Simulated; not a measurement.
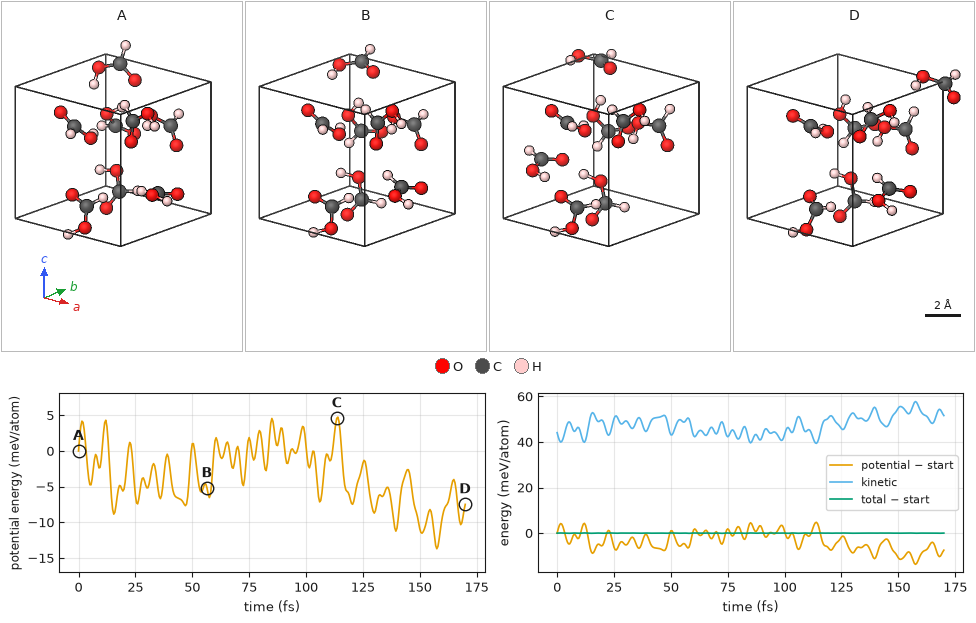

First-principles dynamics of a periodic cell with 8 HCOOH at 1.213 g/cm³, 170 fs long. It starts from the last geometry of an earlier run, with fresh velocities. Frames (A at 0 fs, B at 56 fs, C at 114 fs, D at 170 fs) and the history of the run. The picture is a ball-and-stick view of the simulation cell, seen from a free direction. Atoms that leave the cell re-enter on the other side.

These are results of DFT PBE-D3(BJ), scalar-relativistic, plane waves, PAW, not measurements. Set-up: plane-wave cutoff 420 eV; k-point mesh 1 × 1 × 1; Fermi-Dirac smearing 0.02 eV; low-accuracy preset; constant energy (NVE); velocities drawn for 350 K; time step 0.5 fs.

The input:
```yaml
accuracy: low
crystal:
  lattice:
    - [7.958114, 0.0, 0.0]
    - [0.0, 7.958114, 0.0]
    - [0.0, 0.0, 7.958114]
  atoms:
    - { symbol: O, position: [0.52370495, 0.88413137, 0.66773418] }
    - { symbol: C, position: [0.60684071, 1.00380437, 0.58050995] }
    - { symbol: O, position: [0.70008053, 0.95930586, 0.46168697] }
    - { symbol: H, position: [0.57846262, 0.77824067, 0.62965581] }
    - { symbol: H, position: [0.57232148, 1.13262747, 0.63077606] }
    - { symbol: O, position: [0.51684392, 0.15999923, -0.00416729] }
    - { symbol: C, position: [0.46554811, 0.23944857, 0.12858604] }
    - { symbol: O, position: [0.32197158, 0.24735855, 0.18257704] }
    - { symbol: H, position: [0.40915532, 0.09863818, -0.06272827] }
    - { symbol: H, position: [0.5604151, 0.30913116, 0.1956956] }
    - { symbol: O, position: [1.01276905, 0.32698948, 0.30693506] }
    - { symbol: C, position: [0.9429805, 0.47072886, 0.27010798] }
    - { symbol: O, position: [1.01083912, 0.60862428, 0.24475429] }
    - { symbol: H, position: [1.14293172, 0.34060831, 0.28532135] }
    - { symbol: H, position: [0.80127292, 0.45426424, 0.26072764] }
    - { symbol: O, position: [0.7961771, 0.52764176, 0.82904778] }
    - { symbol: C, position: [0.65449487, 0.52971815, 0.74167816] }
    - { symbol: O, position: [0.65058233, 0.51571355, 0.58816107] }
    - { symbol: H, position: [0.90204841, 0.48231761, 0.7659251] }
    - { symbol: H, position: [0.54507885, 0.56702465, 0.83116812] }
    - { symbol: O, position: [0.00802882, 0.90548358, 0.9191224] }
    - { symbol: C, position: [0.15023751, 0.97513757, 0.95976001] }
    - { symbol: O, position: [0.26560374, 1.00545767, 0.85258978] }
    - { symbol: H, position: [0.01380533, 0.84581628, 0.80790129] }
    - { symbol: H, position: [0.15385706, 1.03237384, 1.08606724] }
    - { symbol: O, position: [0.31840996, 0.74074085, 0.24302181] }
    - { symbol: C, position: [0.40119412, 0.67542493, 0.11839932] }
    - { symbol: O, position: [0.33854677, 0.60498625, -0.00266933] }
    - { symbol: H, position: [0.19867256, 0.69618326, 0.23650908] }
    - { symbol: H, position: [0.53595917, 0.72110486, 0.141366] }
    - { symbol: O, position: [0.27512621, 0.50551163, 0.53874083] }
    - { symbol: C, position: [0.21549012, 0.39244655, 0.64140465] }
    - { symbol: O, position: [0.0800568, 0.3994389, 0.71897875] }
    - { symbol: H, position: [0.20847734, 0.61149538, 0.53221829] }
    - { symbol: H, position: [0.28435574, 0.27306243, 0.62978903] }
    - { symbol: O, position: [0.14702798, 0.8325072, 0.61525942] }
    - { symbol: C, position: [0.12532137, 0.95406009, 0.49049849] }
    - { symbol: O, position: [0.22957032, 1.04018671, 0.4306435] }
    - { symbol: H, position: [0.25308876, 0.87879599, 0.67667026] }
    - { symbol: H, position: [-0.00580079, 0.95475659, 0.46236933] }
basis:
  ecutwfc: 420.0
kpoints:
  mp_grid: { grid: [1, 1, 1] }
hamiltonian:
  xc: pbe
  dispersion: d3bj
scf:
  occupations: { method: fermi_dirac, width: 0.02 }
  lower_state_search: "off"
md:
  timestep: 0.5
  n_steps: 340
  ensemble: nve
  temperature: 350.0
  initial_velocities: maxwell_boltzmann
  seed: 47713
```

Command:
```bash
dft run input.yaml --threads 1 --pin off --max-ram 3072MiB --backend cpu --events-out ev --progress --plain --runs-dir out
```

Q: Describe the run.

A: Root-mean-square distances from the starting positions over the second half, with the common drift of all atoms taken out: H 0.96 Å, O 0.65 Å, C 0.57 Å. The heavy atoms stay within a fraction of a molecule's size of their starting places; so short a run doesn't tell a liquid from a solid. Over the second half the temperature averages 386 K (spread ±35 K). The potential energy is still drifting at the end, so the run hasn't reached equilibrium. The potential energy in the second half lies on average 4.5 meV per atom below the first frame. The total energy stays between −0.079 and 0.087 meV per atom of its start. A straight-line fit has a slope that amounts to +0.0026 meV per atom over 170 fs (under 0.1 % of the mean kinetic energy), and the ripple about it is 0.9 % of the kinetic energy's fluctuation. With a drift under 2 % and a ripple under 7 %, the integration is accurate.

Limits of the set-up: the program's low-accuracy preset was used; the periodic images lie only 8.0 Å apart, so the values are limited by the cell's size.

The PBE-D3(BJ) dynamics run behind this (40 atoms in its input) needed 29 min of wall time on one thread of Arm Neoverse N1, with a peak memory of 0.51 GiB. The host was shared with other jobs. The program was a development build.
